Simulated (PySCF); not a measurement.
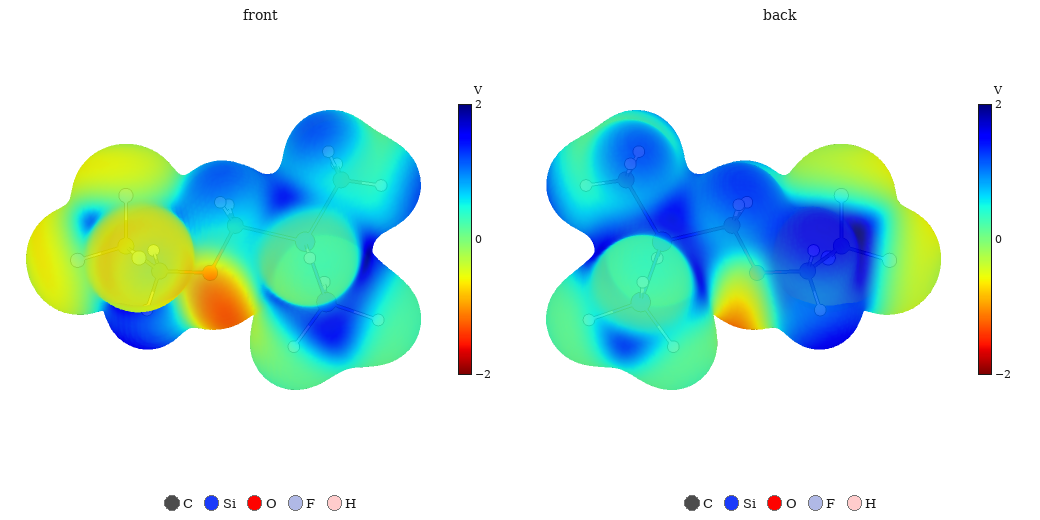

The picture shows: C₄H₁₁F₃OSi₂. The molecular electrostatic potential painted on the density surface at 0.004 e/bohr³, seen from the front and from behind; red is negative and blue positive.

Geometry: GFN2-xTB.

Level of theory: PBE0/pcSseg-1, SCF density, gas phase, non-relativistic (PySCF).

```xyz
21

C    -2.7267   -1.4154   -0.1090
Si   -1.4735   -0.2195    0.6929
Si   -2.0241    2.0211    0.4602
C     0.1922   -0.5092   -0.2161
O     1.0536    0.5211    0.2657
C     2.2728    0.6327   -0.3895
C     3.2150   -0.5542   -0.1438
F     2.9572   -1.6024   -0.9423
F     4.4892   -0.2055   -0.3903
F     3.1692   -1.0030    1.1121
H    -2.8774   -1.1910   -1.1621
H    -3.6943   -1.3445    0.3777
H    -2.4016   -2.4506   -0.0405
H    -1.2550   -0.6695    2.0792
H    -0.9755    2.9419    0.9002
H    -2.3258    2.3772   -0.9341
H    -3.2313    2.3543    1.2246
H     0.0935   -0.4235   -1.3055
H     0.6167   -1.4951   -0.0044
H     2.1527    0.7257   -1.4811
H     2.7643    1.5263    0.0057
```

**Describe the electrostatic potential map.**

The most negative region (about −1.3 V) lies over O5, the most positive (about +1.7 V) over Si2, C6 and C7. O5 is a likely acceptor of a hydrogen bond.

Run time: the PBE0/pcSseg-1 NMR shielding run behind this (21 atoms in its input) took 75 s (wall time) on one thread of Arm Neoverse V1, with a peak memory of 1.1 GiB. The host was shared, so the time is rough.
